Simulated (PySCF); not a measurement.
# Run report: C3H11AlS, spin–spin coupling calculation

System: C3H11AlS.
Method: B3LYP/IGLO-II indirect spin-spin coupling, non-relativistic, gas phase (PySCF 2.14.0).

The geometry comes from this level: GFN2-xTB. It belongs to a series of runs on one base structure; here: B3LYP/IGLO-II; damp 0.3; aux def2-universal-jkfit. Figures and captions count atoms from 1; the log counts them from 0 in places.

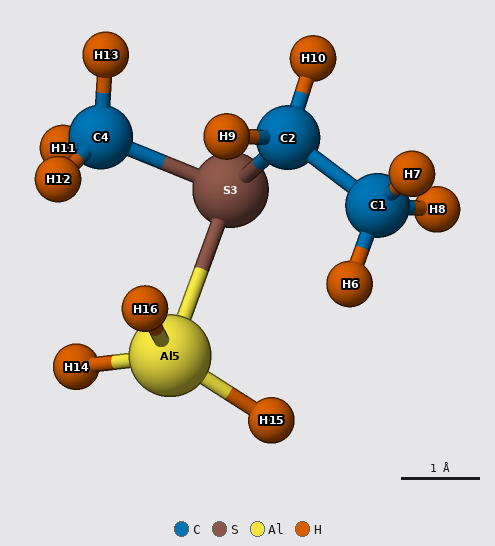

The structure as given in the input (ball-and-stick view, seen at a tilt; atoms are numbered from 1 in the order of the input). Sticks mark near contacts.

### Input file
```
{"job": {"kind": "j", "xc": "B3LYP", "basis": "IGLO-II", "scf": {"damp": 0.3, "aux": "def2-universal-jkfit"}}, "charge": 0, "multiplicity": 1}
C      1.894750    -0.927517    -0.260023
C      1.221225     0.415760    -0.070127
S     -0.358690     0.464927    -1.002116
C     -1.241621     1.715354    -0.037425
Al    -1.501830    -1.319087     0.253964
H      1.245285    -1.720707     0.116875
H      2.836117    -0.950013     0.285321
H      2.093362    -1.112182    -1.313283
H      0.979941     0.582149     0.979724
H      1.838150     1.233959    -0.443189
H     -2.116982     2.002429    -0.611522
H     -1.551100     1.287896     0.919906
H     -0.593980     2.574132     0.108726
H     -2.938388    -0.732293     0.021792
H     -1.005351    -2.538676    -0.589024
H     -0.808486    -0.967187     1.628992
```

The first line tells a small driver script what to run in PySCF; the rest is the geometry in Å.

Hardware: 1 CPU thread, shared host.

Launched with:
```bash
OMP_NUM_THREADS=1 python <driver script> task.json out
```

### Output
```
final grid: 116352 points
cycle   1  E = -761.5606494899  dE =  2.863e-02  |g| = 3.892e-01  |ddm| = 2.840e+00
cycle   2  E = -761.5636486190  dE = -2.999e-03  |g| = 3.601e-01  |ddm| = 5.653e-01
cycle   3  E = -761.5940226852  dE = -3.037e-02  |g| = 6.963e-02  |ddm| = 2.721e-01
cycle   4  E = -761.5951711843  dE = -1.148e-03  |g| = 2.067e-02  |ddm| = 7.494e-02
cycle   5  E = -761.5952694699  dE = -9.829e-05  |g| = 6.573e-03  |ddm| = 2.355e-02
cycle   6  E = -761.5952790319  dE = -9.562e-06  |g| = 1.332e-03  |ddm| = 4.878e-03
cycle   7  E = -761.5952793959  dE = -3.640e-07  |g| = 4.107e-04  |ddm| = 1.345e-03
cycle   8  E = -761.5952794367  dE = -4.077e-08  |g| = 1.175e-04  |ddm| = 4.323e-04
cycle   9  E = -761.5952794400  dE = -3.309e-09  |g| = 2.413e-05  |ddm| = 9.587e-05
cycle  10  E = -761.5952794401  dE = -1.360e-10  |g| = 7.517e-06  |ddm| = 2.796e-05
converged SCF energy = -761.5952794401

Indirect spin-spin couplings (Hz)
  i      j    bonds     total        FC       PSO       DSO        SD
  0 C    1 C    1     33.670    34.092    -0.623     0.201         -
  0 C    2 S    2      3.002     3.097    -0.099     0.004         -
  0 C    3 C    3      2.749     2.841    -0.022    -0.071         -
  0 C    4 Al   3      2.876     2.895    -0.034     0.015         -
  0 C    5 H    1    128.552   127.071     0.717     0.763         -
  0 C    6 H    1    126.292   124.666     0.952     0.674         -
  0 C    7 H    1    124.503   122.870     0.913     0.720         -
  0 C    8 H    2     -4.172    -4.179     0.140    -0.132         -
  0 C    9 H    2     -2.921    -2.910     0.169    -0.181         -
  0 C   10 H    4      1.352     1.418     0.291    -0.356         -
  0 C   11 H    4     -0.282    -0.239     0.129    -0.173         -
  0 C   12 H    4     -0.313    -0.255     0.171    -0.229         -
  0 C   13 H    4      2.650     2.716     0.190    -0.256         -
  0 C   14 H    4      2.653     2.632    -0.128     0.150         -
  0 C   15 H    4      1.447     1.414    -0.097     0.130         -
  1 C    2 S    1    -14.249   -15.508     1.215     0.044         -
  1 C    3 C    2     -0.400    -0.351    -0.061     0.013         -
  1 C    4 Al   2     -0.467    -0.322    -0.154     0.010         -
  1 C    5 H    2     -5.743    -5.691    -0.007    -0.045         -
  1 C    6 H    2     -0.405    -0.461     0.172    -0.116         -
  1 C    7 H    2     -5.506    -5.445     0.040    -0.101         -
  1 C    8 H    1    143.368   142.354     0.001     1.013         -
  1 C    9 H    1    137.902   136.745     0.199     0.958         -
  1 C   10 H    3      8.059     8.143     0.344    -0.428         -
  1 C   11 H    3      0.821     0.810    -0.024     0.034         -
  1 C   12 H    3      3.740     3.675    -0.123     0.189         -
  1 C   13 H    3      3.466     3.569     0.167    -0.270         -
  1 C   14 H    3     -0.553    -0.527     0.028    -0.054         -
  1 C   15 H    3      6.908     6.871    -0.226     0.263         -
  2 S    3 C    1    -14.291   -15.553     1.226     0.036         -
  2 S    5 H    3      1.404     1.331     0.052     0.022         -
  2 S    6 H    3      8.257     8.271     0.093    -0.107         -
  2 S    7 H    3      1.817     1.662     0.131     0.025         -
  2 S    8 H    2      0.369     0.065     0.321    -0.017         -
  2 S    9 H    2      2.761     2.776     0.006    -0.021         -
  2 S   10 H    2      6.409     6.016     0.422    -0.029         -
  2 S   11 H    2      0.260     0.126     0.166    -0.032         -
  2 S   12 H    2      0.677     0.360     0.356    -0.039         -
  2 S   13 H    2      4.579     4.569    -0.002     0.012         -
  2 S   14 H    2      5.114     5.168    -0.063     0.009         -
  2 S   15 H    2      0.392     0.440    -0.055     0.007         -
  3 C    4 Al   2      1.058     1.056    -0.014     0.016         -
  3 C    5 H    4     -0.243    -0.169     0.146    -0.220         -
  3 C    6 H    4      0.692     0.734     0.231    -0.274         -
  3 C    7 H    4     -0.344    -0.253     0.241    -0.332         -
  3 C    8 H    3      4.429     4.346    -0.181     0.263         -
  3 C    9 H    3      0.017     0.002     0.081    -0.066         -
  3 C   10 H    1    136.896   135.733     0.411     0.752         -
  3 C   11 H    1    144.998   143.929     0.251     0.818         -
  3 C   12 H    1    135.390   134.154     0.463     0.773         -
  3 C   13 H    3      6.870     6.822    -0.154     0.202         -
  3 C   14 H    3      6.014     6.120     0.209    -0.315         -
  3 C   15 H    3      4.121     4.117    -0.115     0.120         -
  4 Al   5 H    4     -0.576    -0.583    -0.365     0.373         -
  4 Al   6 H    4      0.547     0.592     0.150    -0.195         -
  4 Al   7 H    4     -0.243    -0.197     0.047    -0.093         -
  4 Al   8 H    3      1.442     1.424    -0.094     0.112         -
  4 Al   9 H    3      1.507     1.611     0.256    -0.360         -
  4 Al  10 H    3     -0.119    -0.075     0.044    -0.088         -
  4 Al  11 H    3      2.069     2.032    -0.276     0.313         -
  4 Al  12 H    3      2.213     2.278     0.248    -0.314         -
  4 Al  13 H    1    242.247   243.425    -1.436     0.258         -
  4 Al  14 H    1    249.635   250.809    -1.423     0.249         -
  4 Al  15 H    1    234.581   235.738    -1.454     0.296         -
  5 H    6 H    2    -13.527   -13.551     2.434    -2.411         -
  5 H    7 H    2    -12.424   -12.497     2.296    -2.222         -
  5 H    8 H    3      4.486     4.472     0.013     0.002         -
  5 H    9 H    3     13.987    14.117     2.518    -2.648         -
  5 H   12 H    5     -0.195    -0.010     0.838    -1.023         -
  5 H   13 H    5     -0.599    -0.303     0.661    -0.957         -
  5 H   14 H    5     -0.348    -0.707    -1.846     2.204         -
  6 H    7 H    2    -13.281   -13.293     2.576    -2.564         -
  6 H    8 H    3      3.478     3.507     0.322    -0.351         -
  6 H    9 H    3      3.154     3.201     0.403    -0.449         -
  6 H   10 H    5      0.811     0.981     1.135    -1.305         -
  6 H   11 H    5     -0.208    -0.104     0.666    -0.770         -
  6 H   12 H    5     -0.178    -0.091     0.660    -0.748         -
  6 H   13 H    5     -0.266    -0.060     0.946    -1.153         -
  6 H   14 H    5      0.227     0.239     0.598    -0.609         -
  7 H    8 H    3     14.571    14.703     2.533    -2.665         -
  7 H    9 H    3      3.897     3.936     0.337    -0.376         -
  7 H   10 H    5     -0.339    -0.104     0.987    -1.222         -
  7 H   11 H    5     -0.179     0.037     0.972    -1.189         -
  7 H   12 H    5     -0.194    -0.018     0.816    -0.993         -
  7 H   13 H    5     -0.302    -0.066     0.742    -0.977         -
  8 H    9 H    2     -9.489    -9.635     2.094    -1.947         -
  8 H   10 H    4     -0.280    -0.126     1.245    -1.399         -
  8 H   11 H    4      0.363     0.132    -1.489     1.720         -
  8 H   13 H    4     -0.455    -0.241     0.456    -0.669         -
  8 H   15 H    4     -0.180    -0.601    -1.970     2.391         -
  9 H   10 H    4     -0.723    -0.493     1.097    -1.328         -
  9 H   12 H    4      0.308     0.183    -0.959     1.084         -
  9 H   13 H    4      0.854     1.123     1.080    -1.348         -
  9 H   14 H    4      0.428     0.613     0.988    -1.173         -
  9 H   15 H    4      0.269     0.330     0.880    -0.942         -
 10 H   11 H    2    -12.709   -12.827     2.352    -2.235         -
 10 H   12 H    2    -13.201   -13.277     2.539    -2.463         -
 10 H   13 H    4      0.528     0.326    -0.841     1.043         -
 10 H   14 H    4     -0.443    -0.167     0.789    -1.065         -
 11 H   12 H    2     -9.646    -9.756     2.435    -2.326         -
 11 H   14 H    4      0.309     0.649     0.878    -1.218         -
 11 H   15 H    4     -0.517    -0.897    -1.797     2.177         -
 12 H   13 H    4      1.677     1.760     1.001    -1.084         -
 12 H   14 H    4      2.667     2.957     1.143    -1.433         -
 12 H   15 H    4     -0.359    -0.312     0.388    -0.434         -
 13 H   14 H    2     12.942    13.440     1.364    -1.863         -
 13 H   15 H    2     13.208    13.643     1.118    -1.554         -
 14 H   15 H    2     15.844    16.332     1.282    -1.770         -
```

### Results in brief

- outcome: converged
- total energy: −761.595279 hartree
- HOMO: −7.44 eV
- LUMO: −0.14 eV
- dipole moment: 4.12 D
- wall time: 68 s
- peak memory: 0.89 GiB

Settings chosen away from the usual ones: B3LYP/IGLO-II; damp 0.3; aux def2-universal-jkfit.
